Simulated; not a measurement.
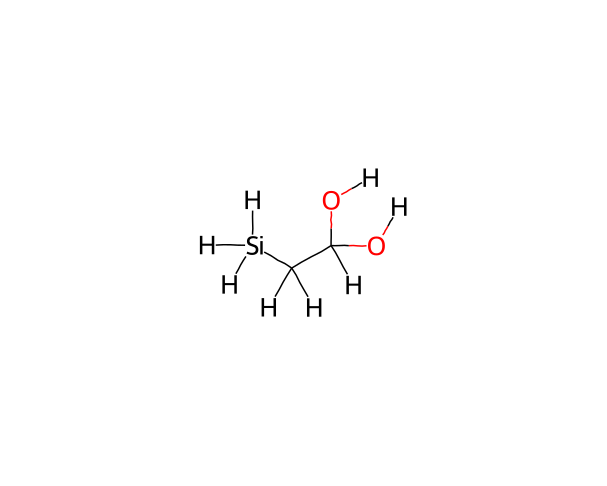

Figure made from data computed with an electronic-structure code.

2D structure.

> Give its SMILES.

OC(O)C[SiH3]

> Give the formula, hydrogens included.

C2H8O2Si.

> An optimisation with PBE0-D4/def2-TZVP gave a structure of which point group?

C1. Other conformers may differ.

Timing: a run of the PBE0-D4/def2-TZVP relaxation behind this (13 atoms in its input) took 31 s (wall time) on 4 threads of Arm Neoverse V1. The host was shared, so the time is rough. The program was a development build.
